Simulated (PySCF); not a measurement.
C4H13NSi (SMILES CN[Si](C)(C)C)

```yaml
atoms:
  - { symbol: Si, position_ang: [-0.0022, 0.4116, -0.0052] }
  - { symbol: C, position_ang: [0.0612, 0.3962, 1.8738] }
  - { symbol: H, position_ang: [-0.9521, 0.3560, 2.3018] }
  - { symbol: H, position_ang: [0.5616, 1.3025, 2.2507] }
  - { symbol: H, position_ang: [0.6263, -0.4689, 2.2564] }
  - { symbol: C, position_ang: [1.7673, 0.4506, -0.6577] }
  - { symbol: H, position_ang: [2.3183, 1.3352, -0.2988] }
  - { symbol: H, position_ang: [1.7794, 0.4677, -1.7595] }
  - { symbol: H, position_ang: [2.3265, -0.4426, -0.3341] }
  - { symbol: C, position_ang: [-0.9351, 1.9147, -0.6346] }
  - { symbol: H, position_ang: [-0.9602, 1.9398, -1.7362] }
  - { symbol: H, position_ang: [-0.4509, 2.8442, -0.2957] }
  - { symbol: H, position_ang: [-1.9736, 1.9186, -0.2691] }
  - { symbol: N, position_ang: [-0.8939, -0.9835, -0.5503] }
  - { symbol: C, position_ang: [-0.5524, -2.3486, -0.2405] }
  - { symbol: H, position_ang: [-1.4018, -0.8839, -1.4224] }
  - { symbol: H, position_ang: [0.2061, -2.7987, -0.9132] }
  - { symbol: H, position_ang: [-0.1473, -2.4129, 0.7823] }
  - { symbol: H, position_ang: [-1.4400, -3.0045, -0.2633] }
```

Geometry: PBE0-D3(BJ)/def2-SVP.

These are results of CAM-B3LYP/def2-SVPD, SCF density, gas phase (PySCF 2.14.0), not measurements.

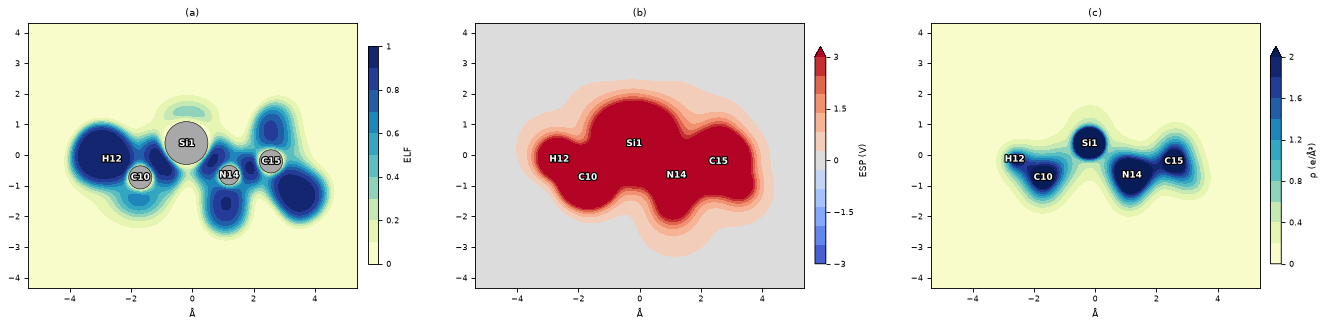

Figure 1. (a) electron localisation function; (b) molecular electrostatic potential; (c) total electron density on the plane of atoms C10, Si1 and N14. Grey discs cover the atomic cores in the ELF map.

What do the fields say about this system?

- Atoms in the plane: Si, C, H and N.
- C–N (1.44 Å): ρ is about 1.9 e/Å³ halfway; the ELF peaks at about 0.95 between the atoms: a shared electron pair.
- Si–N (1.74 Å): ρ at the midpoint is about 1.1 e/Å³; the ELF peaks at about 0.90 between the atoms (a polar covalent bond).
- C–Si (1.88 Å): ρ is about 0.97 e/Å³ halfway; the ELF peaks at about 1 between the atoms; a shared electron pair.
- C–H (1.10 Å): the density is about 1.9 e/Å³ at the midpoint; the ELF climbs to about 1 towards the hydrogen, as it does in any bond to H (an ordinary covalent bond to hydrogen).
- The potential has no marked negative region in this plane.

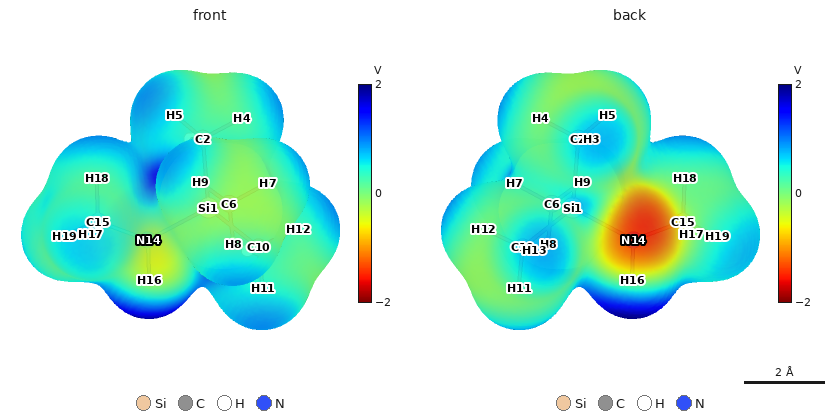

Figure 2. The molecular electrostatic potential painted on the density surface at 0.004 e/bohr³, seen from the front and from behind; red is negative and blue positive.

Where is the surface potential most negative and most positive?

The most negative region (about −1.4 V) lies over N14, the most positive (about +1.9 V) over H16. N14 is a likely acceptor of a hydrogen bond.

Time and hardware: the TDDFT CAM-B3LYP/def2-SVPD run behind this (19 atoms in its input) took 2.1 min of wall time on one thread of Intel Xeon at 2.5 GHz, with a peak memory of 1.1 GiB. The host was shared, so the time is rough.
